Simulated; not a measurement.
# Bands of SnSeS along high-symmetry lines

A single layer of SnSeS with a hexagonal cell, 3.1 Å from its lowest to its highest nuclei, with a = 3.748 Å in the plane. These bands were taken from a PBE calculation by the program (a plane-wave cutoff of 420 eV and 6 × 6 × 1 k-points). Dots are the computed points. Zero is the top of the valence band.

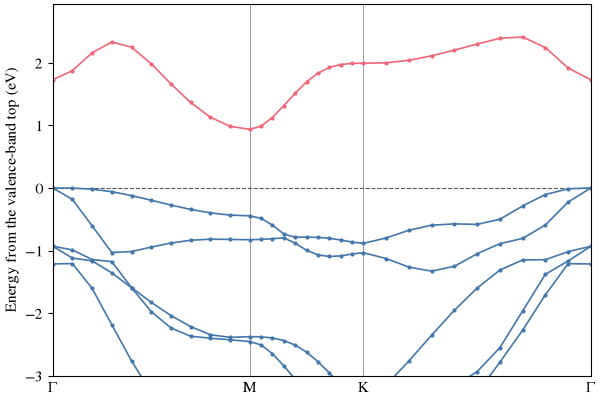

## Read from the plot

1. Where on the path does the valence band peak?
2. Where does the lowest empty state lie?
3. Is the gap on this path direct, and how large is it?

## Answers

1. At Γ.
2. At M.
3. Indirect, 0.94 eV; the smallest vertical gap is 1.38 eV.

PBE as a rule gives too small a gap, so the measured one is probably larger. Spin–orbit coupling is left out.

Measured cost: 5.2 s on 4 threads of Arm Neoverse V1, shared host (SCF and bands, PBE, SnSeS, 3 atoms, k-mesh 6×6×1, cutoff 420 eV).
